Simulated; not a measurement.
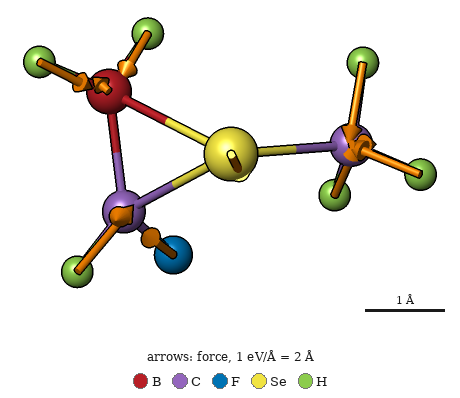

Starting geometry of C2H6BFSe with the computed forces as orange arrows. The picture is a ball-and-stick view, seen face on.

The start comes from PBE-D4/def2-SVP.

Computed with an electronic-structure code, RKS PBE0-D4/def2-TZVP. Settings: force threshold 0.005 eV/Å; at most 150 steps.

What follows when this structure is relaxed?

It isn't relaxed: the largest force vector, on an H atom, is 0.66 eV/Å. The final displacements have little in common with the starting forces (cosine between the two patterns 0.30). The largest move after the best rigid fit is that of an H atom, 0.13 Å. Largest moves by element: H 0.13 Å, Se 0.09 Å, F 0.03 Å, C 0.02 Å, B 0.01 Å. Some distances before and after: C–Se 2.114 → 2.063 Å, B–H 1.218 → 1.196 Å, C–H 1.107 → 1.088 Å, C–Se 1.961 → 1.942 Å. Bond angles that change, for instance: B–C–Se 71.0° → 73.1°, C–B–Se 66.6° → 64.5°. Over 17 geometry steps the energy falls by 0.052 eV. The largest force component goes from 0.59 to 0.002 eV/Å. The forces were under the threshold at step 8 (counted from 0), but the run went on from there.

Run time: the PBE0-D4/def2-TZVP relaxation behind this (11 atoms in its input) took 62 s (wall time) on 4 threads of Intel Xeon at 2.6 GHz. The command was `dft run in.yaml --threads 4 --pin off --events-out ev --progress --plain --max-ram 10444MiB`. The host was shared, and the program was a development build.
